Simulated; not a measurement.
**A two-dimensional sheet of SnO of the antiPbO type: a line through a two-coordinate scan**

How does the energy of a two-dimensional sheet of SnO of the antiPbO type (4 atoms in the cell) vary with lattice constant a of the sheet (both vectors scaled alike), at thickness: height of O3 above O4, all heights scaled alike = 0.727 Å?

Method: DFT PBE+D3(BJ), scalar-relativistic, plane waves, PAW.

19 further runs of the same task are left out: 19 set aside as unsound or not needed. Runs told in other sessions of the task aren't counted.

## Step 1: The starting structure

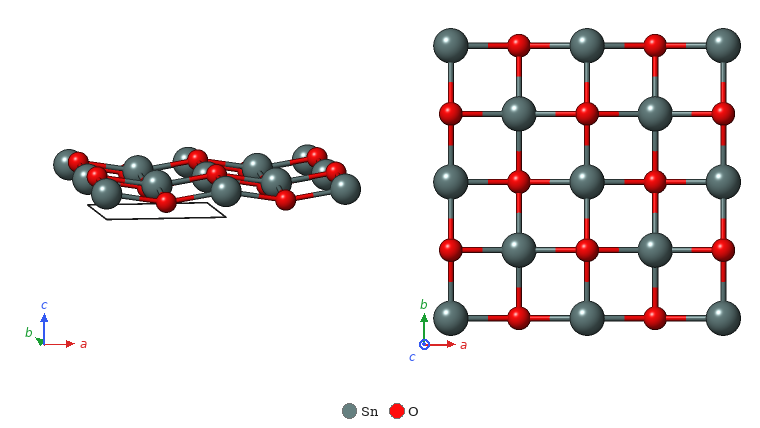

Start, viewed from the side (left, normal up) and from above (right); tin teal, oxygen red; 2×2 surface cells, with atoms on the cell's edges repeated; the outline under the slab is one cell, and the vacuum is left out.

As a file:

```
CELL_PARAMETERS angstrom
4.48700 0.00000 0.00000
0.00000 4.48700 0.00000
0.00000 0.00000 30.00000
ATOMIC_POSITIONS crystal
Sn 0.00000 0.00000 0.50000
Sn 0.50000 0.50000 0.50000
O 0.00000 0.50000 0.51212
O 0.50000 0.00000 0.48788
```

This is the geometry of the first run shown, built on a cell relaxed beforehand with the same method.

## Step 2: Plan of the line

Atoms count from 1 in the order of the input.

The lattice constant and the thickness of a sheet are varied, nothing relaxed.

The axes are (1) lattice constant a of the sheet (both vectors scaled alike): 7 values from 4.487 to 4.959 Å; (2) thickness: height of O3 above O4, all heights scaled alike: 7 values from 0.680 to 0.775 Å.

Nothing else is relaxed. Points are written as (first, second).

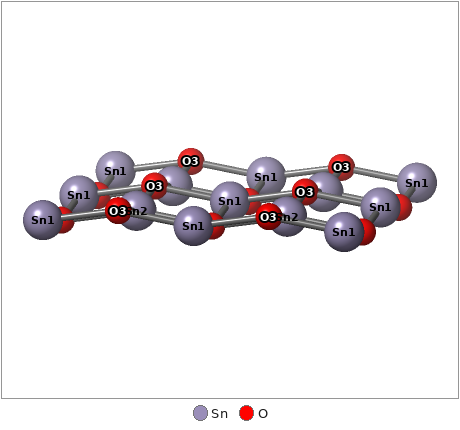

The geometry at (4.487 Å, 0.727 Å).

## Step 3: The run at (4.487 Å, 0.727 Å)

Along c the cell is not periodic, so the sheet has no images above or below.

input.yaml

```yaml
crystal:
  lattice:
    - [4.487, 0.0, 0.0]
    - [0.0, 4.487, 0.0]
    - [0.0, 0.0, 30.0]
  atoms:
    - { symbol: Sn, position: [0.0, 0.0, 0.5] }
    - { symbol: Sn, position: [0.5, 0.5, 0.5] }
    - { symbol: O, position: [0.0, 0.5, 0.5121166667] }
    - { symbol: O, position: [0.5, 0.0, 0.4878833333] }
  periodic: [true, true, false]
basis:
  ecutwfc: 420
kpoints:
  mp_grid: { grid: [8, 8, 1] }
hamiltonian:
  xc: pbe
  pseudopotentials: { kind: paw, paw: { folder: soft_1 } }
  dispersion: d3bj
scf:
  occupations: { method: gaussian, width: 0.01 }
output:
  forces: true
  stress: true
  eigenvalues: true
```

On the command line:

```sh
dft run input.yaml --threads 1 --pin off --max-ram 3072MiB --backend cpu --events-out ev --progress --plain --runs-dir out
```

Output (excerpt; [...] marks lines left out):

```text
Warning: RAYON_NUM_THREADS=1 ignored (pool sized by the plan → 1); use --threads N
[...]
Pseudopotentials: kind: paw
Pseudopotential: Sn, paw, valence charge 14, recommended cutoff 420 eV (normal), <dir>
Pseudopotential: O, paw, valence charge 6, recommended cutoff 420 eV (normal), <dir>
Functional definition: PBE
[...]
Crystal: 4 atoms, lattice volume = 603.995 Å³
Basis set: ecut = 420 eV, 11845 PW (Γ), exchange–correlation on 60×60×432 points (8 copies of the dense FFT grid, shifted against one another)
Bands: 24, of which v1, the nominal top of the filled ones, is band 20 counted from 1 (19 counted from 0)
Symmetry: 16 space group operations
Space group: P4/nmm (ITA 129), of the structure as read, at distance tolerance 8.5e-5 Å
k-points: 15 of 64
[...]
SCF iter   1: F=—  HF=-13185.638566 eV  |F-HF|=—  |Δ(HF+E_count)|=         —  Δρ=5.10e-2  dr2=1.91e1  ethr=3.10e-3  ⟨swp⟩=11.7  Hψ=2379  notcnv=0
[...]
SCF iter  11: F=-13180.744912 eV  HF=-13180.744912 eV  |F-HF|=2.23e-9  |Δ(HF+E_count)|=   1.04e-8  Δρ=1.89e-6  dr2=3.75e-8  ethr=2.50e-10  ⟨swp⟩=12.5  Hψ=2599  notcnv=0
[...]
SCF converged after 11 iterations
Free energy (F): -13180.744912 eV
[...]
E sigma→0 (E₀):  -13180.744736 eV
Entropy (-TS):   -0.000353 eV (-0.088 meV/atom)
Fermi energy:    -2.898313 eV
[...]
--- Forces (eV/Å), atoms counted from 1 ---
  atom   1  Sn     0.00000000     0.00000000     0.00000000
  atom   2  Sn     0.00000000     0.00000000    -0.00000000
  atom   3  O      0.00000000     0.00000000     0.50446532
  atom   4  O      0.00000000     0.00000000    -0.50446532
[...]
--- 2D stress c σ (N/m, compression-positive) ---
        6.816178       0.000000       0.000000
        0.000000       6.816178       0.000000
        0.000000       0.000000       0.000000
  P = ½ c Tr σ = 6.8162 N/m
--- Band table (eV; the first three rows and the last of 15) ---
  k-point 0: bands = ["-25.7328", "-25.5016", "-25.2817", "-25.1723", "-25.1723", "-25.0991", "-25.0939", "-25.0939", "-24.9775", "-24.8943", "-22.4917", "-21.0125", "-10.2564", "-10.2564", "-9.3801", "-8.2937", "-7.9925", "-7.9925", "-7.3766", "-6.5426", "-2.5941", "-0.7823 (-0.7823°)", [...]
  ° read free of the cell's end (the report's vacuum.weakly_bound_levels)
```

Wall time 17 s (1 thread of Arm Neoverse V2, shared host); peak memory 0.64 GiB.

This gives work function 2.90 eV.

## Step 4: Grid point (4.566 Å, 0.727 Å)

Changes to input.yaml since step 3:

```diff
@@ -2,4 +2,4 @@
   lattice:
-    - [4.487, 0.0, 0.0]
-    - [0.0, 4.487, 0.0]
+    - [4.566, 0.0, 0.0]
+    - [0.0, 4.566, 0.0]
     - [0.0, 0.0, 30.0]
```

On the command line:

```sh
dft run input.yaml --threads 1 --pin off --max-ram 3072MiB --backend cpu --events-out ev --progress --plain --runs-dir out
```

Output (excerpt; [...] marks lines left out):

```text
[...]
SCF converged after 11 iterations
Free energy (F): -13180.985568 eV
[...]
E sigma→0 (E₀):  -13180.985392 eV
Entropy (-TS):   -0.000353 eV (-0.088 meV/atom)
Fermi energy:    -2.925062 eV
[...]
--- Forces (eV/Å), atoms counted from 1 ---
  atom   1  Sn     0.00000000     0.00000000    -0.00000000
  atom   2  Sn     0.00000000     0.00000000     0.00000000
  atom   3  O      0.00000000     0.00000000     0.29431275
  atom   4  O      0.00000000     0.00000000    -0.29431275
[...]
--- 2D stress c σ (N/m, compression-positive) ---
        4.053018       0.000000       0.000000
        0.000000       4.053018       0.000000
        0.000000       0.000000       0.000000
  P = ½ c Tr σ = 4.0530 N/m
--- Band table (eV; the first three rows and the last of 15) ---
  k-point 0: bands = ["-25.6077", "-25.4540", "-25.2716", "-25.2017", "-25.2017", "-25.1486", "-25.1365", "-25.1365", "-25.0081", "-24.9436", "-22.2218", "-20.9315", "-9.9206", "-9.9206", "-9.4556", "-8.0274", "-7.7542", "-7.7542", "-7.5774", "-6.3867", "-2.6010", "-0.9414 (-0.9414°)", [...]
  ° read free of the cell's end (the report's vacuum.weakly_bound_levels)
```

It took 20 s on 1 thread of Arm Neoverse V2, shared host; peak memory 0.68 GiB.

From the log: work function 2.93 eV.

## Step 5: Point (4.644 Å, 0.727 Å)

Changes to input.yaml since step 4:

```diff
@@ -2,4 +2,4 @@
   lattice:
-    - [4.566, 0.0, 0.0]
-    - [0.0, 4.566, 0.0]
+    - [4.644, 0.0, 0.0]
+    - [0.0, 4.644, 0.0]
     - [0.0, 0.0, 30.0]
```

On the command line:

```sh
dft run input.yaml --threads 1 --pin off --max-ram 3072MiB --backend cpu --events-out ev --progress --plain --runs-dir out
```

Output (excerpt; [...] marks lines left out):

```text
[...]
SCF converged after 11 iterations
Free energy (F): -13181.114296 eV
[...]
E sigma→0 (E₀):  -13181.114120 eV
Entropy (-TS):   -0.000353 eV (-0.088 meV/atom)
Fermi energy:    -2.960067 eV
[...]
--- Forces (eV/Å), atoms counted from 1 ---
  atom   1  Sn     0.00000000     0.00000000    -0.00000000
  atom   2  Sn    -0.00000000     0.00000000     0.00000000
  atom   3  O     -0.00000000     0.00000000     0.11882498
  atom   4  O      0.00000000     0.00000000    -0.11882498
[...]
--- 2D stress c σ (N/m, compression-positive) ---
        1.761935       0.000000       0.000000
        0.000000       1.761935       0.000000
        0.000000       0.000000       0.000000
  P = ½ c Tr σ = 1.7619 N/m
--- Band table (eV; the first three rows and the last of 15) ---
  k-point 0: bands = ["-25.5322", "-25.4475", "-25.2863", "-25.2492", "-25.2492", "-25.2125", "-25.1949", "-25.1949", "-25.0570", "-25.0081", "-21.9690", "-20.8479", "-9.6178", "-9.6178", "-9.5417", "-7.7886", "-7.7744", "-7.5433", "-7.5433", "-6.2442", "-2.6190", "-1.0988 (-1.0988°)", [...]
  ° read free of the cell's end (the report's vacuum.weakly_bound_levels)
```

Run time: 17 s. Hardware: 1 thread of Arm Neoverse V2, shared host; peak memory 0.68 GiB.

This gives work function 2.96 eV.

## Step 6: Grid point (4.723 Å, 0.727 Å)

Changes to input.yaml since step 5:

```diff
@@ -2,4 +2,4 @@
   lattice:
-    - [4.644, 0.0, 0.0]
-    - [0.0, 4.644, 0.0]
+    - [4.723, 0.0, 0.0]
+    - [0.0, 4.723, 0.0]
     - [0.0, 0.0, 30.0]
```

On the command line:

```sh
dft run input.yaml --threads 1 --pin off --max-ram 3072MiB --backend cpu --events-out ev --progress --plain --runs-dir out
```

Output (excerpt; [...] marks lines left out):

```text
Warning: RAYON_NUM_THREADS=1 ignored (pool sized by the plan → 1); use --threads N
[...]
[... 4 set-up lines as earlier in the session ...]
[...]
Crystal: 4 atoms, lattice volume = 669.202 Å³
Basis set: ecut = 420 eV, 13045 PW (Γ), exchange–correlation on 64×64×432 points (8 copies of the dense FFT grid, shifted against one another)
Bands: 24, of which v1, the nominal top of the filled ones, is band 20 counted from 1 (19 counted from 0)
[... 1 set-up line as earlier in the session ...]
Space group: P4/nmm (ITA 129), of the structure as read, at distance tolerance 8.7e-5 Å
k-points: 15 of 64
[...]
SCF iter   1: F=—  HF=-13186.374184 eV  |F-HF|=—  |Δ(HF+E_count)|=         —  Δρ=4.91e-2  dr2=2.08e1  ethr=3.10e-3  ⟨swp⟩=10.5  Hψ=2166  notcnv=0
[...]
SCF iter  11: F=-13181.154248 eV  HF=-13181.154248 eV  |F-HF|=6.67e-9  |Δ(HF+E_count)|=   2.78e-9  Δρ=8.88e-7  dr2=3.07e-9  ethr=1.52e-10  ⟨swp⟩=4.5  Hψ=1375  notcnv=0
[...]
SCF converged after 11 iterations
Free energy (F): -13181.154248 eV
[...]
E sigma→0 (E₀):  -13181.154248 eV
Entropy (-TS):   -0.000000 eV (-0.000 meV/atom)
Fermi energy:    -3.005213 eV
[...]
--- Forces (eV/Å), atoms counted from 1 ---
  atom   1  Sn    -0.00000000     0.00000000     0.00000000
  atom   2  Sn    -0.00000000     0.00000000     0.00000000
  atom   3  O      0.00000000     0.00000000    -0.00326712
  atom   4  O      0.00000000     0.00000000     0.00326712
[...]
--- 2D stress c σ (N/m, compression-positive) ---
        0.008364       0.000000       0.000000
        0.000000       0.008364       0.000000
        0.000000       0.000000       0.000000
  P = ½ c Tr σ = 0.0084 N/m
--- Band table (eV; the first three rows and the last of 15) ---
[... band rows left out ...]
[...]
  ° read free of the cell's end (the report's vacuum.weakly_bound_levels)
```

Wall time 18 s (1 thread of Arm Neoverse V2, shared host); peak memory 0.69 GiB.

This gives gap on the mesh 0.07 eV (a mesh can miss band crossings, so it may be none).

## Step 7: Grid point (4.802 Å, 0.727 Å)

Changes to input.yaml since step 6:

```diff
@@ -2,4 +2,4 @@
   lattice:
-    - [4.723, 0.0, 0.0]
-    - [0.0, 4.723, 0.0]
+    - [4.802, 0.0, 0.0]
+    - [0.0, 4.802, 0.0]
     - [0.0, 0.0, 30.0]
```

On the command line:

```sh
dft run input.yaml --threads 1 --pin off --max-ram 3072MiB --backend cpu --events-out ev --progress --plain --runs-dir out
```

Output (excerpt; [...] marks lines left out):

```text
Warning: RAYON_NUM_THREADS=1 ignored (pool sized by the plan → 1); use --threads N
[...]
[... 4 set-up lines as earlier in the session ...]
[...]
Crystal: 4 atoms, lattice volume = 691.776 Å³
Basis set: ecut = 420 eV, 13417 PW (Γ), exchange–correlation on 72×72×432 points (8 copies of the dense FFT grid, shifted against one another)
Bands: 24, of which v1, the nominal top of the filled ones, is band 20 counted from 1 (19 counted from 0)
[... 1 set-up line as earlier in the session ...]
Space group: P4/nmm (ITA 129), of the structure as read, at distance tolerance 8.8e-5 Å
k-points: 15 of 64
[...]
SCF iter   1: F=—  HF=-13186.468504 eV  |F-HF|=—  |Δ(HF+E_count)|=         —  Δρ=4.86e-2  dr2=2.15e1  ethr=3.10e-3  ⟨swp⟩=10.3  Hψ=2073  notcnv=0
[...]
SCF iter  10: F=-13181.115169 eV  HF=-13181.115169 eV  |F-HF|=5.72e-8  |Δ(HF+E_count)|=   4.64e-8  Δρ=2.53e-6  dr2=7.02e-8  ethr=2.44e-10  ⟨swp⟩=4.0  Hψ=1373  notcnv=0
[...]
SCF converged after 10 iterations
Free energy (F): -13181.115169 eV
[...]
E sigma→0 (E₀):  -13181.115169 eV
Fermi energy:    -3.118593 eV
[...]
--- Forces (eV/Å), atoms counted from 1 ---
  atom   1  Sn     0.00000000     0.00000000    -0.00000000
  atom   2  Sn     0.00000000     0.00000000    -0.00000000
  atom   3  O      0.00000000     0.00000000    -0.13060241
  atom   4  O      0.00000000     0.00000000     0.13060241
[...]
--- 2D stress c σ (N/m, compression-positive) ---
       -1.616103       0.000000       0.000000
        0.000000      -1.616103       0.000000
        0.000000       0.000000       0.000000
  P = ½ c Tr σ = -1.6161 N/m
--- Band table (eV; the first three rows and the last of 15) ---
[... band rows left out ...]
[...]
  ° read free of the cell's end (the report's vacuum.weakly_bound_levels)
```

Run time: 22 s. Hardware: 1 thread of Arm Neoverse V2, shared host; peak memory 0.74 GiB.

From the log: gap on the mesh 0.20 eV (a mesh can miss band crossings, so it may be none).

## Step 8: The run at (4.880 Å, 0.727 Å)

Changes to input.yaml since step 7:

```diff
@@ -2,4 +2,4 @@
   lattice:
-    - [4.802, 0.0, 0.0]
-    - [0.0, 4.802, 0.0]
+    - [4.88, 0.0, 0.0]
+    - [0.0, 4.88, 0.0]
     - [0.0, 0.0, 30.0]
```

On the command line:

```sh
dft run input.yaml --threads 1 --pin off --max-ram 3072MiB --backend cpu --events-out ev --progress --plain --runs-dir out
```

Output (excerpt; [...] marks lines left out):

```text
[...]
SCF converged after 11 iterations
Free energy (F): -13181.007319 eV
[...]
E sigma→0 (E₀):  -13181.007319 eV
Fermi energy:    -3.228985 eV
[...]
--- Forces (eV/Å), atoms counted from 1 ---
  atom   1  Sn     0.00000000     0.00000000    -0.00000000
  atom   2  Sn     0.00000000     0.00000000    -0.00000000
  atom   3  O      0.00000000     0.00000000    -0.23121632
  atom   4  O     -0.00000000     0.00000000     0.23121632
[...]
--- 2D stress c σ (N/m, compression-positive) ---
       -2.883141       0.000000       0.000000
        0.000000      -2.883141       0.000000
        0.000000       0.000000       0.000000
  P = ½ c Tr σ = -2.8831 N/m
--- Band table (eV; the first three rows and the last of 15) ---
  k-point 0: bands = ["-25.5441", "-25.4723", "-25.4335", "-25.4335", "-25.4323", "-25.4022", "-25.4022", "-25.3954", "-25.2414", "-25.2264", "-21.2326", "-20.5079", "-9.7926", "-8.7786", "-8.7786", "-8.3171", "-7.1350", "-6.9479", "-6.9479", "-5.8157", "-2.6836", "-1.5422 (-1.5422°)", [...]
  ° read free of the cell's end (the report's vacuum.weakly_bound_levels)
```

Run time: 20 s. Hardware: 1 thread of Arm Neoverse V2, shared host; peak memory 0.75 GiB.

From the log: gap on the mesh 0.31 eV (a mesh can miss band crossings, so it may be none).

## Step 9: Results

| lattice constant a of the sheet (both vectors scaled alike) (Å) | step | energy (meV/atom) | slope (meV/atom per Å) | band gap on the k-mesh (eV) |
| --- | --- | --- | --- | --- |
| 4.487 | 3 | 102 | −954 | 0.00 |
| 4.566 | 4 | 42 | −578 | 0.00 |
| 4.644 | 5 | 10 | −255 | 0.00 |
| 4.723 | 6 | 0 | −1 | 0.07 |
| 4.802 | 7 | 10 | 242 | 0.20 |
| 4.880 | 8 | 37 | 439 | 0.31 |
| 4.959 | – | 74 | 475 | 0.42 |

Energies count from the lowest point of the line. Rows without a step come from runs not printed here or follow by symmetry. Slopes come from the forces (and the stress, where the cell changes), not from differences of energies.

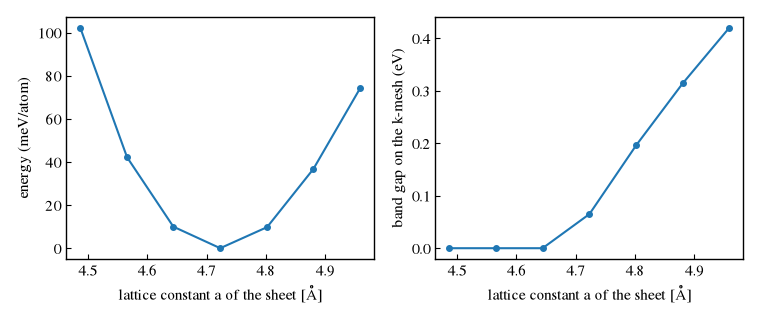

Energy and band gap on the k-mesh along the line.

Of the points computed the energy is lowest at 4.723 Å. A fit to energies and slopes at the lowest point and its two neighbours puts the minimum at 4.7234 Å, with a curvature of about 3200 meV/atom per Å². The highest point computed, at 4.487 Å, lies 102 meV/atom above the lowest. The gap on the mesh reads zero on part of the line; semilocal functionals close small gaps early. This is one cut through a surface in two coordinates; it holds the lowest point sampled, which need not be a minimum. The gap on the mesh closes on part of the grid.

Spin-orbit coupling is left out, though the cell holds Sn; it can move the gap.
